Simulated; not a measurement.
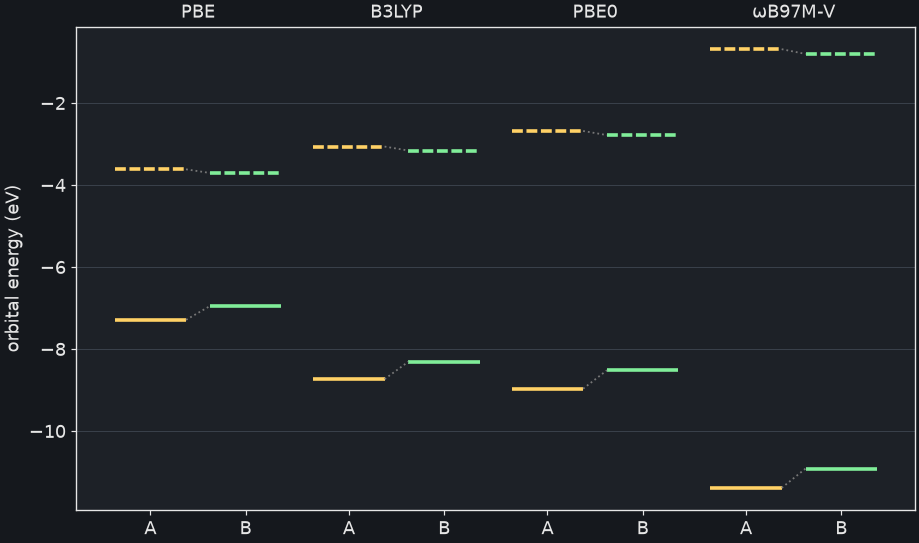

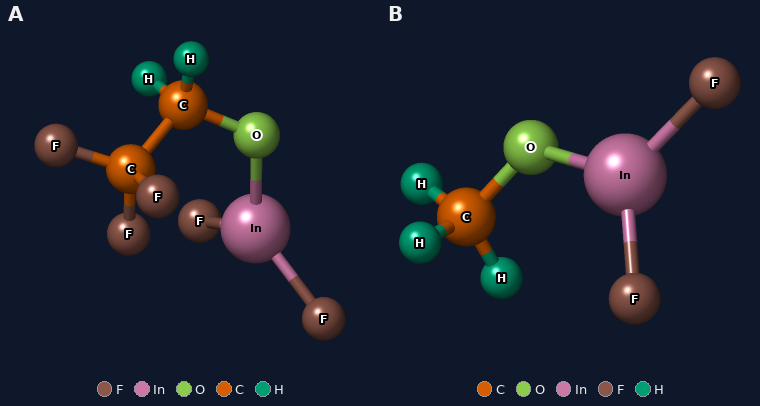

One change: A, C₂H₂F₅InO (SMILES [F][In]([F])[O]CC(F)(F)F), becomes B, CH₃F₂InO (SMILES C[O][In]([F])[F]). CF₃ (bound through C) on C is replaced by H. HOMO (solid) and LUMO (dashed) computed in def2-TZVPP at PBE0-D4/def2-TZVP geometries, both minima by their frequencies, gas phase.

Q: What does the change do to HOMO and LUMO?

A: PBE: the HOMO rises by 0.34 eV, the LUMO falls by 0.09 eV, and the separation goes from 3.67 to 3.25 eV. B3LYP: the HOMO rises by 0.43 eV, the LUMO falls by 0.10 eV, and the separation goes from 5.67 to 5.15 eV. PBE0: the HOMO rises by 0.45 eV, the LUMO falls by 0.10 eV, and the separation goes from 6.29 to 5.74 eV. ωB97M-V: the HOMO rises by 0.47 eV, the LUMO falls by 0.12 eV, and the separation goes from 10.70 to 10.11 eV.

Q: Do the functionals agree on the effect?

A: They agree on the direction for both levels; the HOMO shift lies between 0.34 and 0.47 eV and the LUMO shift between −0.12 and −0.09 eV, while the separations themselves differ by up to 7.0 eV between functionals.

Note: core potentials past krypton; spin-orbit coupling is left out, and with In it can shift these values; one conformer of each flexible molecule.
